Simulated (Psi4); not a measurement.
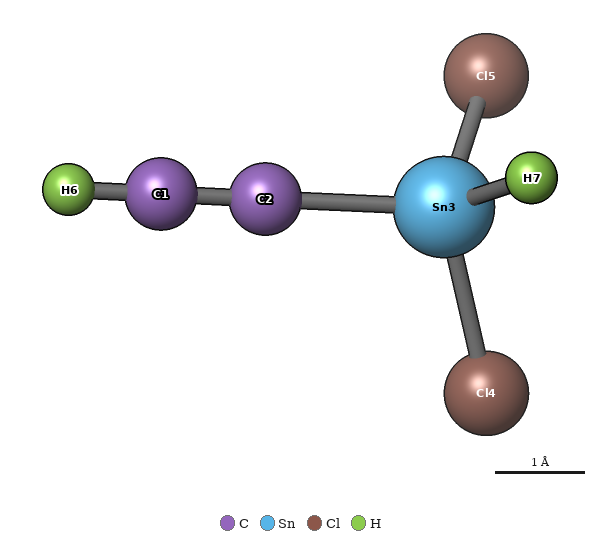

Fig. 1: The structure (ball-and-stick view, seen at a tilt; atoms are numbered from 1 in the order of the input). Sticks mark near contacts.

**Energy and gradient calculation, with input and output: C₂H₂Cl₂Sn**

- system: C₂H₂Cl₂Sn, SMILES C#[C][SnH]([Cl])[Cl]
- method: PBE/def2-SVPD, RKS, core potentials def2 (Psi4 1.11)

The geometry comes from this level: PBE0-D4/def2-TZVP.

The input (job.in):
```
memory 1.6 GB

molecule {
  C     -1.668000     1.349700     0.386500
  C     -0.744900     0.592400     0.224500
  Sn     0.833800    -0.704500    -0.025300
  Cl     0.163900    -2.365900    -1.482000
  Cl     2.540200     0.448400    -1.069500
  H     -2.485300     2.020900     0.525300
  H      1.421600    -1.409000     1.394900
  units angstrom
  symmetry c1
}

set basis def2-SVPD
set scf_type df
set scf_initial_accelerator ediis

E = gradient('pbe')
print_variables()
```

Machine: 1 thread of Intel Xeon @ 2.50GHz (Skylake/Cascade Lake), 16 GiB of memory available, shared host.

Launched with:
```bash
psi4 -i job.in -o job.out -n 1
```

The program's output:
```
Psi4 1.11 release

gradient() will perform analytic gradient computation.

   => Loading Basis Set <=

    Name: DEF2-SVPD
    Role: ORBITAL
    Keyword: BASIS

    !!!  WARNING: ECP capability is in beta. Please check occupations closely.  !!!

         ---------------------------------------------------------
                                   SCF
                              RKS Reference
                        1 Threads,   1525 MiB Core
         ---------------------------------------------------------

  ==> Geometry <==

    Molecular point group: c1
    Full point group: C1

    Geometry (in Angstrom), charge = 0, multiplicity = 1:

       Center              X                  Y                   Z               Mass
    ------------   -----------------  -----------------  -----------------  -----------------
         C           -2.430115689823     1.940845253186     0.770966950137    12.000000000000
         C           -1.507015689823     1.183545253186     0.608966950137    12.000000000000
         SN           0.071684310177    -0.113354746814     0.359166950137   119.902201630000
         CL          -0.598215689823    -1.774754746814    -1.097533049863    34.968852682000
         CL           1.778084310177     1.039545253186    -0.685033049863    34.968852682000
         H           -3.247415689823     2.612045253186     0.909766950137     1.007825032230
         H            0.659484310177    -0.817854746814     1.779366950137     1.007825032230

  Running in c1 symmetry.

  Rotational constants: A =      0.05874  B =      0.05594  C =      0.03408 [cm^-1]
  Rotational constants: A =   1760.92163  B =   1677.17088  C =   1021.57396 [MHz]
  Nuclear repulsion =  362.697049303029701

  Charge       = 0
  Multiplicity = 1
  Electrons    = 70
  Nalpha       = 35
  Nbeta        = 35

  ==> Algorithm <==

  SCF Algorithm Type is DF.
  DIIS enabled.
  MOM disabled.
  Fractional occupation disabled.
  Guess Type is SAD.
  Energy threshold   = 1.00e-08
  Density threshold  = 1.00e-08
  Integral threshold = 1.00e-12

  ==> Primary Basis <==

  Basis Set: DEF2-SVPD
    Blend: DEF2-SVPD
    Number of shells: 58
    Number of basis functions: 142
    Number of Cartesian functions: 153
    Spherical Harmonics?: true
    Max angular momentum: 2

  Core potential: DEF2-SVPD
    Number of shells: 4
    Number of ECP primitives: 18
    Number of ECP core electrons: 28
    Max angular momentum: 3

  ==> DFT Potential <==

   => LibXC <=

    Version 7.1.2

   => Composite Functional: PBE <=

    PBE GGA Exchange-Correlation Functional

    Deriv               =              1
    GGA                 =           TRUE
    Meta                =          FALSE

    Exchange Hybrid     =          FALSE
    MP2 Hybrid          =          FALSE

   => Exchange Functionals <=

    1.0000     XC_GGA_X_PBE

   => Correlation Functionals <=

    1.0000     XC_GGA_C_PBE

   => LibXC Density Thresholds  <==

    XC_GGA_C_PBE:  1.00E-12
    XC_GGA_X_PBE:  1.00E-15

   => Molecular Quadrature <=

    Radial Scheme          =       TREUTLER
    Pruning Scheme         =           NONE
    Nuclear Scheme         =       TREUTLER

    Blocking Scheme        =         OCTREE
    BS radius alpha        =              1
    Pruning alpha          =              1
    Radial Points          =             75
    Spherical Points       =            302
    Total Points           =         152184
    Total Blocks           =           1221
    Max Points             =            256
    Max Functions          =            135
    Weights Tolerance      =       1.00E-15

   => Loading Basis Set <=

    Name: (DEF2-SVPD AUX)
    Role: JKFIT
    Keyword: DF_BASIS_SCF

  ==> Integral Setup <==

  DFHelper Memory: AOs need 0.104 GiB; user supplied 0.641 GiB.
  SCF_SUBTYPE=INCORE selected. In-core MEM_DF algorithm will be used.
  Using in-core AOs.

  ==> MemDFJK: Density-Fitted J/K Matrices <==

    J tasked:                   Yes
    K tasked:                    No
    wK tasked:                   No
    Memory [MiB]:               656
    Algorithm:                 Core
    Schwarz Cutoff:           1E-12
    Mask sparsity (%):       3.1938
    Fitting Condition:        1E-10

   => Auxiliary Basis Set <=

  Basis Set: (DEF2-SVPD AUX)
    Blend: DEF2-UNIVERSAL-JKFIT
    Number of shells: 184
    Number of basis functions: 660
    Number of Cartesian functions: 837
    Spherical Harmonics?: true
    Max angular momentum: 5

  Cached 100.0% of DFT collocation blocks in 0.477 [GiB].

  Minimum eigenvalue in the overlap matrix is 3.9249638207E-05.
  Reciprocal condition number of the overlap matrix is 5.2574880143E-06.
    Using symmetric orthogonalization.

  ==> Pre-Iterations <==

  SCF Guess: Superposition of Atomic Densities via on-the-fly atomic UHF (no occupation information).

   -------------------------
    Irrep   Nso     Nmo
   -------------------------
     A        142     142
   -------------------------
    Total     142     142
   -------------------------

  ==> Iterations <==

                           Total Energy        Delta E     RMS |[F,P]|

   @DF-RKS iter SAD: -1210.06756203641839   -1.21007e+03   0.00000e+00
   @DF-RKS iter   1: -1210.59483259702324   -5.27271e-01   7.57216e-03 DIIS/EDIIS
   @DF-RKS iter   2: -1208.77276858615573    1.82206e+00   1.27880e-02 DIIS/EDIIS
   @DF-RKS iter   3: -1211.18811900851051   -2.41535e+00   3.06341e-03 DIIS/EDIIS
   @DF-RKS iter   4: -1211.21440617584153   -2.62872e-02   2.84059e-03 DIIS/EDIIS
   @DF-RKS iter   5: -1211.29722745437721   -8.28213e-02   4.23432e-04 DIIS/EDIIS
   @DF-RKS iter   6: -1211.29909911412392   -1.87166e-03   1.41495e-04 DIIS/EDIIS
   @DF-RKS iter   7: -1211.29936772761516   -2.68613e-04   2.37827e-05 DIIS
   @DF-RKS iter   8: -1211.29937507415571   -7.34654e-06   8.31044e-06 DIIS
   @DF-RKS iter   9: -1211.29937610235856   -1.02820e-06   2.17217e-06 DIIS
   @DF-RKS iter  10: -1211.29937615902850   -5.66699e-08   5.70280e-07 DIIS
   @DF-RKS iter  11: -1211.29937616231746   -3.28896e-09   1.53726e-07 DIIS
   @DF-RKS iter  12: -1211.29937616265147   -3.34012e-10   4.00971e-08 DIIS
   @DF-RKS iter  13: -1211.29937616266989   -1.84173e-11   1.41569e-08 DIIS
   @DF-RKS iter  14: -1211.29937616267148   -1.59162e-12   3.62412e-09 DIIS
  Energy and wave function converged.

  ==> Post-Iterations <==

   Electrons on quadrature grid:
      Ntotal   =   69.9999987240 ; deviation = -1.276e-06

    Orbital Energies [Eh]
    ---------------------

    Doubly Occupied:

       1A   -100.654306     2A   -100.654279     3A     -9.932422
       4A     -9.923405     5A     -9.186731     6A     -9.186708
       7A     -7.015808     8A     -7.015789     9A     -7.007945
      10A     -7.007922    11A     -7.007642    12A     -7.007620
      13A     -4.962065    14A     -3.345148    15A     -3.343146
      16A     -3.339747    17A     -1.012766    18A     -1.010530
      19A     -1.006646    20A     -1.003884    21A     -1.003741
      22A     -0.756717    23A     -0.738343    24A     -0.692669
      25A     -0.529183    26A     -0.488369    27A     -0.379947
      28A     -0.359006    29A     -0.357550    30A     -0.299520
      31A     -0.295967    32A     -0.289767    33A     -0.288715
      34A     -0.284092    35A     -0.282058

    Virtual:

      36A     -0.094896    37A     -0.075543    38A     -0.057048
      39A     -0.005218    40A     -0.003496    41A      0.002356
      42A      0.025546    43A      0.044210    44A      0.054696
      45A      0.056557    46A      0.056955    47A      0.074383
      48A      0.076544    49A      0.091603    50A      0.091726
      51A      0.097976    52A      0.108489    53A      0.113206
      54A      0.129891    55A      0.132257    56A      0.137303
      57A      0.137455    58A      0.171539    59A      0.187092
      60A      0.197139    61A      0.200131    62A      0.220944
      63A      0.221171    64A      0.223742    65A      0.234979
      66A      0.241012    67A      0.246851    68A      0.251749
      69A      0.268046    70A      0.277688    71A      0.284687
      72A      0.307664    73A      0.310519    74A      0.324012
      75A      0.326506    76A      0.337339    77A      0.361746
      78A      0.366882    79A      0.371130    80A      0.392091
      81A      0.418450    82A      0.424569    83A      0.434987
      84A      0.449208    85A      0.454771    86A      0.506005
      87A      0.507221    88A      0.542539    89A      0.560113
      90A      0.564026    91A      0.598822    92A      0.603737
      93A      0.632151    94A      0.682091    95A      0.728507
      96A      0.740605    97A      0.777772    98A      0.789774
      99A      0.855346   100A      0.907346   101A      0.913661
     102A      0.916323   103A      0.918694   104A      0.922479
     105A      0.938464   106A      0.945055   107A      0.950695
     108A      0.954129   109A      0.984784   110A      1.008591
     111A      1.011671   112A      1.022253   113A      1.026169
     114A      1.049059   115A      1.057120   116A      1.094036
     117A      1.110029   118A      1.132120   119A      1.165989
     120A      1.359295   121A      1.366600   122A      1.445543
     123A      1.461693   124A      1.508356   125A      1.612802
     126A      1.622441   127A      1.635986   128A      1.649943
     129A      1.762444   130A      1.765496   131A      1.874544
     132A      1.931249   133A      1.933787   134A      2.135815
     135A      2.633409   136A      2.633550   137A      2.649106
     138A      3.602920   139A     15.497861   140A     15.546694
     141A     16.310707   142A     52.268947

    Final Occupation by Irrep:
              A
    DOCC [    35 ]
    NA   [    35 ]
    NB   [    35 ]

  @DF-RKS Final Energy: -1211.29937616267148

   => Energetics <=

    Nuclear Repulsion Energy =            362.6970493030297007
    One-Electron Energy =               -2472.2307811022728856
    Two-Electron Energy =                 983.8097547693737397
    DFT Exchange-Correlation Energy =     -85.5753991328022892
    Empirical Dispersion Energy =           0.0000000000000000
    VV10 Nonlocal Energy =                  0.0000000000000000
    Total Energy =                      -1211.2993761626714786

Computation Completed

Properties will be evaluated at   0.000000,   0.000000,   0.000000 [a0]

Properties computed using the SCF density matrix

 Multipole Moments:

 ------------------------------------------------------------------------------------
     Multipole            Electronic (a.u.)      Nuclear  (a.u.)        Total (a.u.)
 ------------------------------------------------------------------------------------

 L = 1.  Multiply by 2.5417464519 to convert [e a0] to [Debye]
 Dipole X            :          8.1334989           -8.6471945           -0.5136957
 Dipole Y            :        -10.1800756           10.4845175            0.3044419
 Dipole Z            :         22.4905012          -21.6056422            0.8848590
 Magnitude           :                                                    1.0674940

 ------------------------------------------------------------------------------------

	total time  =         12 seconds =       0.20 minutes

         ------------------------------------------------------------
                                   SCF GRAD
         ------------------------------------------------------------

  ==> Geometry <==

    Molecular point group: c1
    Full point group: C1

    Geometry (in Angstrom), charge = 0, multiplicity = 1:

       Center              X                  Y                   Z               Mass
    ------------   -----------------  -----------------  -----------------  -----------------
         C           -2.430115689823     1.940845253186     0.770966950137    12.000000000000
         C           -1.507015689823     1.183545253186     0.608966950137    12.000000000000
         SN           0.071684310177    -0.113354746814     0.359166950137   119.902201630000
         CL          -0.598215689823    -1.774754746814    -1.097533049863    34.968852682000
         CL           1.778084310177     1.039545253186    -0.685033049863    34.968852682000
         H           -3.247415689823     2.612045253186     0.909766950137     1.007825032230
         H            0.659484310177    -0.817854746814     1.779366950137     1.007825032230

  Nuclear repulsion =  362.697049303029701

  ==> Basis Set <==

  Basis Set: DEF2-SVPD
    Blend: DEF2-SVPD
    Number of shells: 58
    Number of basis functions: 142
    Number of Cartesian functions: 153
    Spherical Harmonics?: true
    Max angular momentum: 2

  Core potential: DEF2-SVPD
    Number of shells: 4
    Number of ECP primitives: 18
    Number of ECP core electrons: 28
    Max angular momentum: 3

  ==> DFJKGrad: Density-Fitted SCF Gradients <==

    Gradient:                    1
    J tasked:                  Yes
    K tasked:                   No
    wK tasked:                  No
    Integrals threads:           1
    Memory [MiB]:             1144
    Schwarz Cutoff:          1E-12
    Fitting Condition:       1E-10

   => Auxiliary Basis Set <=

  Basis Set: (DEF2-SVPD AUX)
    Blend: DEF2-UNIVERSAL-JKFIT
    Number of shells: 184
    Number of basis functions: 660
    Number of Cartesian functions: 837
    Spherical Harmonics?: true
    Max angular momentum: 5

  ==> DFT Potential <==

   => LibXC <=

    Version 7.1.2

   => Composite Functional: PBE <=

    PBE GGA Exchange-Correlation Functional

    Deriv               =              1
    GGA                 =           TRUE
    Meta                =          FALSE

    Exchange Hybrid     =          FALSE
    MP2 Hybrid          =          FALSE

   => Exchange Functionals <=

    1.0000     XC_GGA_X_PBE

   => Correlation Functionals <=

    1.0000     XC_GGA_C_PBE

   => LibXC Density Thresholds  <==

    XC_GGA_C_PBE:  1.00E-12
    XC_GGA_X_PBE:  1.00E-15

   => Molecular Quadrature <=

    Radial Scheme          =       TREUTLER
    Pruning Scheme         =           NONE
    Nuclear Scheme         =       TREUTLER

    Blocking Scheme        =         OCTREE
    BS radius alpha        =              1
    Pruning alpha          =              1
    Radial Points          =             75
    Spherical Points       =            302
    Total Points           =         152184
    Total Blocks           =           1221
    Max Points             =            256
    Max Functions          =            135
    Weights Tolerance      =       1.00E-15

  -Total Gradient:
     Atom            X                  Y                   Z
    ------   -----------------  -----------------  -----------------
       1        0.026099581120    -0.021381797034    -0.004775618770
       2       -0.028072083224     0.023015710244     0.004998759188
       3        0.003982700004    -0.001346188376    -0.013890633674
       4        0.005477612989     0.013697448117     0.011812881468
       5       -0.014039571686    -0.009418779675     0.008393978428
       6        0.008882856874    -0.007291052542    -0.001489746834
       7       -0.002185980509     0.002530943846    -0.004667295709

	total time  =          6 seconds =       0.10 minutes

  Variable Map:
  ----------------------------------------------------------------------------
  "CURRENT ENERGY"              =>   -1211.299376162671
  "CURRENT REFERENCE ENERGY"    =>   -1211.299376162671
  "DD SOLVATION ENERGY"         =>       0.000000000000
  "DFT FUNCTIONAL TOTAL ENERGY" =>   -1211.299376162671
  "DFT TOTAL ENERGY"            =>   -1211.299376162671
  "DFT VV10 ENERGY"             =>       0.000000000000
  "DFT XC ENERGY"               =>     -85.575399132802
  "GRID ELECTRONS ALPHA"        =>      34.999999362006
  "GRID ELECTRONS BETA"         =>      34.999999362006
  "GRID ELECTRONS TOTAL"        =>      69.999998724012
  "NUCLEAR REPULSION ENERGY"    =>     362.697049303030
  "ONE-ELECTRON ENERGY"         =>   -2472.230781102273
  "PCM POLARIZATION ENERGY"     =>       0.000000000000
  "PE ENERGY"                   =>       0.000000000000
  "SCF ITERATION ENERGY"        =>   -1211.299376162671
  "SCF ITERATIONS"              =>      14.000000000000
  "SCF TOTAL ENERGY"            =>   -1211.299376162671
  "TWO-ELECTRON ENERGY"         =>     983.809754769374
  "XC GRID RADIAL POINTS"       =>      75.000000000000
  "XC GRID SPHERICAL POINTS"    =>     302.000000000000
  "XC GRID TOTAL POINTS"        =>  152184.000000000000

  Array Variable Map:
  ----------------------------------------------------------------------------
  "CURRENT DIPOLE"              =>      -0.513695676514 ... 0.884858985231 1 by 3
  "CURRENT GRADIENT"            =>       0.026099581120 ... -0.004667295709 7 by 3
  "DFT TOTAL GRADIENT"          =>       0.026099581120 ... -0.004667295709 7 by 3
  "SCF DIPOLE"                  =>      -0.513695676514 ... 0.884858985231 1 by 3
  "SCF TOTAL ENERGIES"          =>   -1210.067562036418 ... -1211.299376162671 1 by 15
  "SCF TOTAL GRADIENT"          =>       0.026099581120 ... -0.004667295709 7 by 3

    Psi4 run time: 0:00:18.81
```

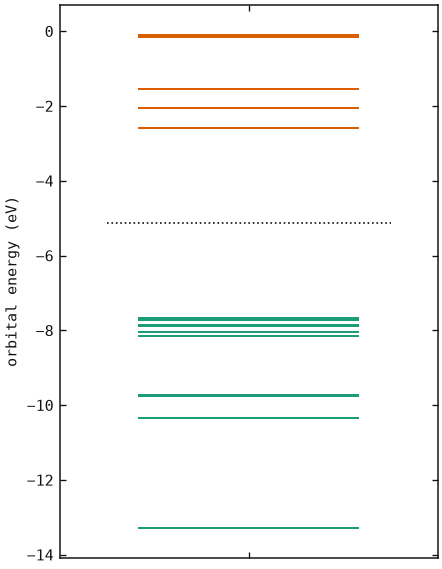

Fig. 2: Orbital energies near the frontier; the dotted line parts filled from empty levels, and levels within 0.02 eV of each other stand side by side. Highest filled −7.68 eV, lowest empty −2.58 eV, 5.10 eV apart.

Summary:

- outcome: converged
- total energy: −1211.299376 hartree
- basis functions: 142
- largest force: 1.884 eV/Å
- HOMO: −7.68 eV
- LUMO: −2.58 eV
- dipole moment: 2.71 D
- wall time: 20 s
- peak memory: 0.81 GiB
